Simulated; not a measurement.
# Structure: 1T-MnSeTe bilayer, like faces together

1T-MnSeTe bilayer, like faces together; a = 3.640 Å in the plane. The picture shows the structure after relaxing cell and atoms with PBE with D3(BJ) dispersion.

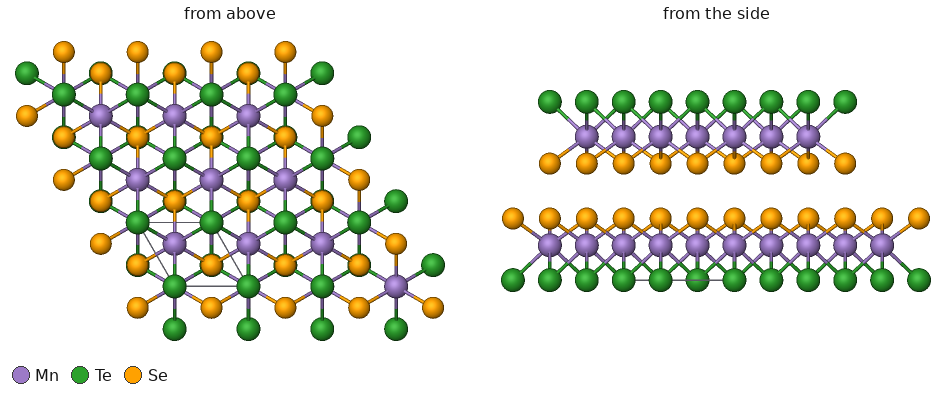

Two layers lie on one another. The gap between them, from the highest nuclei of one to the lowest of the next, measures 2.71 Å, and no bonds cross it. The closest atoms on its two sides are 3.43 Å apart. Around each Mn lie three Se and three Te, at the corners of a distorted octahedron, 2.48–2.71 Å away. Seen from above, the upper and lower neighbours of Mn show at different places, turned by about 60°, which tells the octahedron from a prism.

The run (cell relaxation, PBE-D3(BJ), spin-polarised, MnTeSe, 6 atoms, k-mesh 12×12×1, cutoff 420 eV) took 6 min on 4 threads of Intel Xeon Platinum 8488C (Sapphire Rapids), shared host.
